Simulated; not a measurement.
# Run report: BH3ClF, geometry relaxation

BH3ClF, computed with RKS PBE/def2-mTZVP.

The input holds or restrains some coordinates. It belongs to a series of runs on one base structure; here: pulled along the bonds that form and break, towards end A. Figures and captions count atoms from 1; the log counts them from 0 in places.

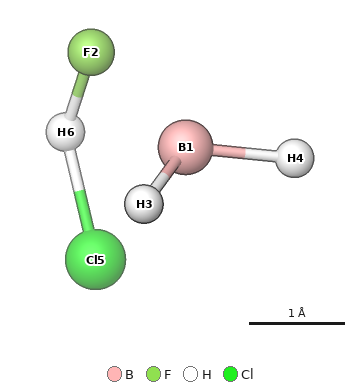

Fig. 1: The starting structure (ball-and-stick view, seen at a tilt; atoms are numbered from 1 in the order of the input). Bond lengths as drawn: B–H 1.19 Å, Cl–H 1.38 Å and F–H 1.07 Å.

### The input
```yaml
crystal:
  periodic: [false, false, false]
  atoms:
    - { symbol: B, position_ang: [0.0, 0.0, 0.0] }
    - { symbol: F, position_ang: [0.0, 0.0, 1.67] }
    - { symbol: H, position_ang: [1.0305, 0.0, -0.595] }
    - { symbol: H, position_ang: [-1.0305, 0.0, -0.595] }
    - { symbol: Cl, position_ang: [0.0903, -2.0478, 0.6811] }
    - { symbol: H, position_ang: [0.047, -1.0669, 1.6505] }
basis:
  gaussian: { orbitals: def2-mTZVP }
hamiltonian:
  xc: pbe
relax:
  f_tol: 0.15
  max_steps: 25
  restrain:
    - { distance: [0, 4], at: 3.06, k: 30.0 }
    - { distance: [5, 1], at: 2.12, k: 30.0 }
    - { distance: [0, 1], at: 1.32, k: 30.0 }
    - { distance: [5, 4], at: 1.37, k: 30.0 }
```

Run on 1 thread of Intel Xeon @ 2.50GHz (Skylake/Cascade Lake), 64 GiB of memory available, shared host.

Launched with:
```bash
dft run input.yaml --threads 1 --pin off --max-ram 2048MiB --backend cpu --events-out ev --progress --plain --runs-dir out
```

### The program's output
```
The last accepted step is kept in [file] (removed where the run ends without a failure and the disk answers)
Engine: dft, x86_64-unknown-linux-gnu
Functional definition: PBE
  parameter kappa = 0.804
  parameter beta = 0.06672455060314922
  exchange = pbe_x(kappa = kappa, mu = beta*pi^2/3)
  correlation = pbe_c(beta = beta)
678 factors; their error is unknown
mean field evaluation 1: about -15954.2437 eV, gradient 3.0e1 eV
mean field evaluation 2: about -15952.5559 eV, gradient 4.7e1 eV
mean field evaluation 4: about -15956.0569 eV, gradient 2.2e0 eV
mean field evaluation 8: about -15956.0705 eV, gradient 2.2e-2 eV
mean field evaluation 16: about -15956.0469 eV, gradient 1.9e-5 eV
mean field -15956.04692857 eV, -586.3739092279 hartree, gradient 1.9e-5 eV, S^2 0.000000; 0 other end points of the search recorded, 0 dependent functions left out
the calculation of the forces begins
reference -15956.04696328 eV, -586.3739105034 hartree; 17, 17 occupied and 52, 52 virtual orbitals, 678 factors
relax step   1: F+E_penalty+E_count = -15956.04692857 eV  Δ(F+E_penalty+E_count) = +0.000e0 eV  max|allowed force component| = 5.511e0 eV/Å  E_restraint = 30.58633368 eV  max|allowed force component, restraints' pulls added| = 3.703e1 eV/Å  Δτ_max = 0.0000 Å  (26 SCF iters, accepted)
  distance B 0 - Cl 4 = 2.1600 Å
  distance H 5 - F 1 = 1.0681 Å
  distance B 0 - F 1 = 1.6700 Å
  distance H 5 - Cl 4 = 1.3798 Å
these checks for a lower state are left out or cut short: starts, cluster_reference, orbital_swaps, neighbouring_geometries, increment
678 factors; their error is unknown
mean field -15956.83220237 eV, -586.4027675079 hartree, gradient 1.5e-5 eV, S^2 0.000000; 0 other end points of the search recorded, 0 dependent functions left out
the calculation of the forces begins
reference -15956.83223832 eV, -586.4027688288 hartree; 17, 17 occupied and 52, 52 virtual orbitals, 678 factors
relax step   2: F+E_penalty+E_count = -15956.83220237 eV  Δ(F+E_penalty+E_count) = -7.853e-1 eV  max|allowed force component| = 2.500e0 eV/Å  E_restraint = 14.82456625 eV  max|allowed force component, restraints' pulls added| = 2.455e1 eV/Å  Δτ_max = 0.1949 Å  (33 SCF iters, accepted)
  distance B 0 - Cl 4 = 2.4754 Å
  distance H 5 - F 1 = 1.3591 Å
  distance B 0 - F 1 = 1.5785 Å
  distance H 5 - Cl 4 = 1.3977 Å
these checks for a lower state are left out or cut short: starts, cluster_reference, orbital_swaps, neighbouring_geometries, increment
678 factors; their error is unknown
mean field evaluation 32: about -15957.3784 eV, gradient 1.5e-5 eV
mean field -15957.37844790 eV, -586.4228416607 hartree, gradient 1.5e-5 eV, S^2 0.000000; 0 other end points of the search recorded, 0 dependent functions left out
the calculation of the forces begins
reference -15957.37848439 eV, -586.4228430017 hartree; 17, 17 occupied and 52, 52 virtual orbitals, 678 factors
relax step   3: F+E_penalty+E_count = -15957.37844790 eV  Δ(F+E_penalty+E_count) = -5.462e-1 eV  max|allowed force component| = 2.411e0 eV/Å  E_restraint = 4.57783409 eV  max|allowed force component, restraints' pulls added| = 1.350e1 eV/Å  Δτ_max = 0.1949 Å  (33 SCF iters, accepted)
  distance B 0 - Cl 4 = 2.7273 Å
  distance H 5 - F 1 = 1.6976 Å
  distance B 0 - F 1 = 1.4465 Å
  distance H 5 - Cl 4 = 1.3612 Å
these checks for a lower state are left out or cut short: starts, cluster_reference, orbital_swaps, neighbouring_geometries, increment
678 factors; their error is unknown
mean field -15957.69096733 eV, -586.4343265379 hartree, gradient 1.3e-5 eV, S^2 0.000000; 0 other end points of the search recorded, 0 dependent functions left out
the calculation of the forces begins
reference -15957.69100380 eV, -586.4343278780 hartree; 17, 17 occupied and 52, 52 virtual orbitals, 678 factors
relax step   4: F+E_penalty+E_count = -15957.69096733 eV  Δ(F+E_penalty+E_count) = -3.125e-1 eV  max|allowed force component| = 2.135e0 eV/Å  E_restraint = 0.28916097 eV  max|allowed force component, restraints' pulls added| = 3.560e0 eV/Å  Δτ_max = 0.1979 Å  (34 SCF iters, accepted)
  distance B 0 - Cl 4 = 2.9503 Å
  distance H 5 - F 1 = 2.0417 Å
  distance B 0 - F 1 = 1.3205 Å
  distance H 5 - Cl 4 = 1.3369 Å
these checks for a lower state are left out or cut short: starts, cluster_reference, orbital_swaps, neighbouring_geometries, increment
678 factors; their error is unknown
mean field -15957.88661608 eV, -586.4415164970 hartree, gradient 1.5e-5 eV, S^2 0.000000; 0 other end points of the search recorded, 0 dependent functions left out
the calculation of the forces begins
reference -15957.88665344 eV, -586.4415178700 hartree; 17, 17 occupied and 52, 52 virtual orbitals, 678 factors
relax step   5: F+E_penalty+E_count = -15957.88661608 eV  Δ(F+E_penalty+E_count) = -1.956e-1 eV  max|allowed force component| = 1.141e0 eV/Å  E_restraint = 0.02407694 eV  max|allowed force component, restraints' pulls added| = 1.742e0 eV/Å  Δτ_max = 0.1989 Å  (34 SCF iters, accepted)
  distance B 0 - Cl 4 = 3.0250 Å
  distance H 5 - F 1 = 2.1285 Å
  distance B 0 - F 1 = 1.3323 Å
  distance H 5 - Cl 4 = 1.3574 Å
these checks for a lower state are left out or cut short: starts, cluster_reference, orbital_swaps, neighbouring_geometries, increment
678 factors; their error is unknown
mean field -15957.95159656 eV, -586.4439044857 hartree, gradient 2.5e-5 eV, S^2 0.000000; 0 other end points of the search recorded, 0 dependent functions left out
the calculation of the forces begins
reference -15957.95163434 eV, -586.4439058740 hartree; 17, 17 occupied and 52, 52 virtual orbitals, 678 factors
relax step   6: F+E_penalty+E_count = -15957.95159656 eV  Δ(F+E_penalty+E_count) = -6.498e-2 eV  max|allowed force component| = 7.899e-1 eV/Å  E_restraint = 0.01698610 eV  max|allowed force component, restraints' pulls added| = 1.488e-1 eV/Å  Δτ_max = 0.1206 Å  (26 SCF iters, accepted)
  distance B 0 - Cl 4 = 3.0606 Å
  distance H 5 - F 1 = 2.1281 Å
  distance B 0 - F 1 = 1.3373 Å
  distance H 5 - Cl 4 = 1.3423 Å
678 factors; their error is unknown
mean field evaluation 64: about -15957.9763 eV, gradient 1.4e-1 eV
```

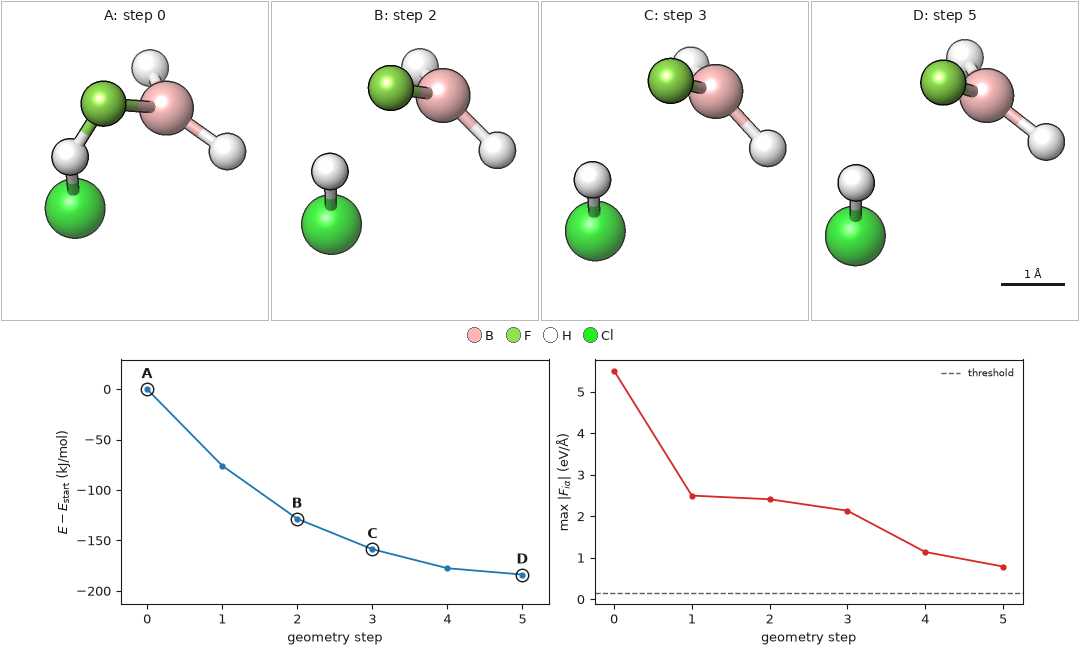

Fig. 2: Frames of the restrained relaxation (ball-and-stick view, seen at a tilt) above the curves, on which the letters mark them (the first geometry is step 0 here and step 1 in the log).

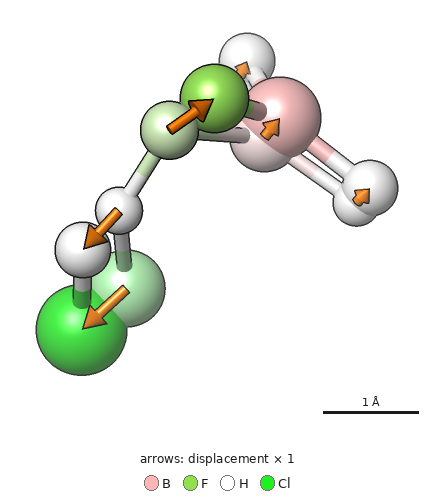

Fig. 3: Start (faint) and end (solid) with the displacements as orange arrows, at true length (ball-and-stick view, seen at a tilt). The two geometries are laid on each other by the best rigid fit. The largest move after the best rigid fit is that of Cl5, 0.64 Å. Largest moves by element: Cl 0.64 Å, F 0.60 Å, H 0.56 Å, B 0.26 Å. Among the contacts that change: F2–H6 1.068 → 2.128 Å, B1–F2 1.670 → 1.337 Å, Cl5–H6 1.380 → 1.342 Å, B1–H3 1.190 → 1.202 Å. Bonds break: F2–H6 (1.07 → 2.13 Å). Among the angles that change: H3–B1–H4 120.0° → 124.5°, F2–B1–H3 120.0° → 117.8°. After 5 geometry steps the energy has fallen by 183.8 kJ/mol. Largest force component: 5.5 eV/Å at the start, 0.79 eV/Å at the end. (Atoms are counted from 1 in the order of the input.)

```
mean field -15957.95159656 eV, -586.4439044857 hartree, gradient 2.5e-5 eV, S^2 0.000000; 1 other end points of the search recorded, 0 dependent functions left out
the calculation of the forces begins
reference -15957.95163434 eV, -586.4439058740 hartree; 17, 17 occupied and 52, 52 virtual orbitals, 678 factors
Total energy: -15957.95163434 eV, -586.4439058740 hartree
Atom 0 at    -0.007240     0.268725    -0.033711 Å, force    -0.024141    -0.079905    -0.448242 eV/Å
Atom 1 at    -0.009661     0.439407     1.292614 Å, force     0.000466     0.204189     0.306241 eV/Å
Atom 2 at     1.055754     0.240917    -0.593090 Å, force    -0.019021     0.029493     0.045416 eV/Å
Atom 3 at    -1.071687     0.195572    -0.588258 Å, force     0.037351     0.025469     0.047180 eV/Å
Atom 4 at     0.101664    -2.635450     0.926200 Å, force    -0.022428     0.610666     0.575668 eV/Å
Atom 5 at     0.068470    -1.623870     1.807845 Å, force     0.027774    -0.789912    -0.526263 eV/Å
Dipole moment:    -0.003793     0.142274     0.053922 e Å
```

### Trajectory as extended XYZ (Å, eV, eV/Å), 6 frames, from step=1 to step=6
```
6
Properties=species:S:1:pos:R:3:forces:R:3 step=1 energy=-15956.04693
B     0.0000    0.0000    0.0000    0.1257  -2.6933   0.7369
F     0.0000    0.0000    1.6700   -0.2237   5.5113  -0.4490
H     1.0305    0.0000   -0.5950    0.3219   0.9100   0.5886
H    -1.0305    0.0000   -0.5950   -0.3416   0.7431   0.6315
Cl    0.0903   -2.0478    0.6811    0.0807  -3.8475  -3.0193
H     0.0470   -1.0669    1.6505    0.0370  -0.6236   1.5112
6
Properties=species:S:1:pos:R:3:forces:R:3 step=2 energy=-15956.83220
B    -0.0041    0.1322    0.0160    0.1485  -2.0028   1.6150
F    -0.0068    0.1613    1.5942   -0.0683   1.9043  -2.4999
H     1.0317    0.0136   -0.5858    0.0845   0.7970   0.6389
H    -1.0338    0.0116   -0.5863   -0.1927   0.7009   0.6059
Cl    0.0976   -2.2382    0.7220   -0.0195  -0.5488  -0.0662
H     0.0528   -1.1953    1.6514    0.0475  -0.8506  -0.2937
6
Properties=species:S:1:pos:R:3:forces:R:3 step=3 energy=-15957.37845
B    -0.0080    0.2538    0.0431    0.1570  -1.9412   0.9898
F    -0.0137    0.3245    1.4879   -0.0204   1.0396  -2.4114
H     1.0287    0.0229   -0.5750   -0.2040   0.9259   0.7221
H    -1.0330    0.0203   -0.5766    0.0456   0.8507   0.6448
Cl    0.1031   -2.3747    0.7621   -0.0323   0.2365   0.6512
H     0.0602   -1.3616    1.6702    0.0541  -1.1114  -0.5966
6
Properties=species:S:1:pos:R:3:forces:R:3 step=4 energy=-15957.69097
B    -0.0108    0.3379    0.0440    0.1290  -2.1354  -1.7797
F    -0.0187    0.4733    1.3575   -0.0075   0.8551   0.7824
H     1.0243    0.0606   -0.5577   -0.1284   0.8782   0.4768
H    -1.0336    0.0563   -0.5621   -0.0023   0.8211   0.4023
Cl    0.1084   -2.5091    0.8083   -0.0264   0.3418   0.5710
H     0.0677   -1.5338    1.7217    0.0357  -0.7607  -0.4527
6
Properties=species:S:1:pos:R:3:forces:R:3 step=5 energy=-15957.88662
B    -0.0097    0.2097    0.0129   -0.0947   0.6543  -1.0390
F    -0.0152    0.5249    1.3074   -0.0118  -0.0704   0.5639
H     1.0468    0.1999   -0.5609    0.0304  -0.2366   0.1394
H    -1.0672    0.1890   -0.5709    0.0756  -0.2466   0.2083
Cl    0.1136   -2.6733    0.9204   -0.0507   1.0405   0.6689
H     0.0690   -1.5649    1.7027    0.0513  -1.1411  -0.5415
6
Properties=species:S:1:pos:R:3:forces:R:3 step=6 energy=-15957.95160
B    -0.0072    0.2687   -0.0337   -0.0241  -0.0799  -0.4482
F    -0.0097    0.4394    1.2926    0.0005   0.2042   0.3062
H     1.0558    0.2409   -0.5931   -0.0190   0.0295   0.0454
H    -1.0717    0.1956   -0.5883    0.0374   0.0255   0.0472
Cl    0.1017   -2.6355    0.9262   -0.0224   0.6107   0.5757
H     0.0685   -1.6239    1.8078    0.0278  -0.7899  -0.5263
```

### Summary

| quantity | value |
| --- | --- |
| outcome | converged under the restraints of the input |
| total energy | −15957.9516 eV |
| mean-field energy | −15957.9516 eV |
| largest force (length of the vector) at the end, held atoms and coordinates included | 0.950 eV/Å |
| wall time | 11 s |
| peak memory | 0.15 GiB |
